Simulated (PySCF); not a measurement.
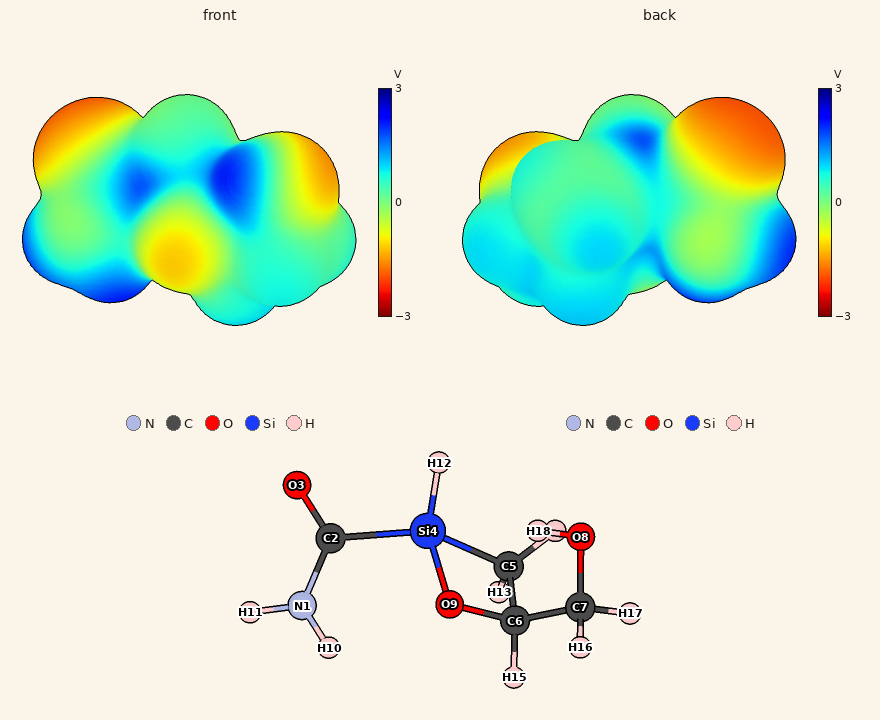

Figure 1: C4H9NO3Si. The molecular electrostatic potential painted on the density surface at 0.002 e/bohr³, seen from the front and from behind; red is negative and blue positive. The bare structure is drawn below in the same view.

Geometry: GFN2-xTB.

Theory: PBE0/pcSseg-1, SCF density, gas phase, non-relativistic (PySCF).

```yaml
atoms:
  - { symbol: N, position_ang: [2.9995, 0.7541, -0.1934] }
  - { symbol: C, position_ang: [2.5905, -0.5258, -0.0584] }
  - { symbol: O, position_ang: [3.3612, -1.4629, -0.1130] }
  - { symbol: Si, position_ang: [0.7143, -0.7897, 0.2152] }
  - { symbol: C, position_ang: [-0.5702, -0.4700, -1.1546] }
  - { symbol: C, position_ang: [-1.0351, 0.6612, -0.2322] }
  - { symbol: C, position_ang: [-2.3858, 0.3985, 0.4261] }
  - { symbol: O, position_ang: [-2.3955, -0.8093, 1.1358] }
  - { symbol: O, position_ang: [-0.0006, 0.6189, 0.7630] }
  - { symbol: H, position_ang: [2.3618, 1.5142, -0.0362] }
  - { symbol: H, position_ang: [3.9844, 0.9554, -0.2832] }
  - { symbol: H, position_ang: [0.4722, -1.9545, 1.0592] }
  - { symbol: H, position_ang: [-0.2191, -0.1167, -2.1188] }
  - { symbol: H, position_ang: [-1.3265, -1.2320, -1.3036] }
  - { symbol: H, position_ang: [-1.0380, 1.6532, -0.6917] }
  - { symbol: H, position_ang: [-2.6350, 1.2407, 1.0871] }
  - { symbol: H, position_ang: [-3.1545, 0.3150, -0.3453] }
  - { symbol: H, position_ang: [-1.7323, -0.7440, 1.8324] }
```

Where is the surface potential most negative and most positive?

The most negative region (about −1.9 V) lies over O3, the most positive (about +2.0 V) over H10 and H18. O3 is a likely acceptor of a hydrogen bond.

What dipole moment does the calculation give?

Its dipole moment is 3.83 D.

Run time: the PBE0/pcSseg-1 NMR shielding run behind this (18 atoms in its input) took 2.2 min of wall time on one thread of Intel Xeon at 2.5 GHz, with a peak memory of 0.92 GiB. The host was shared with other jobs, which can slow a run.
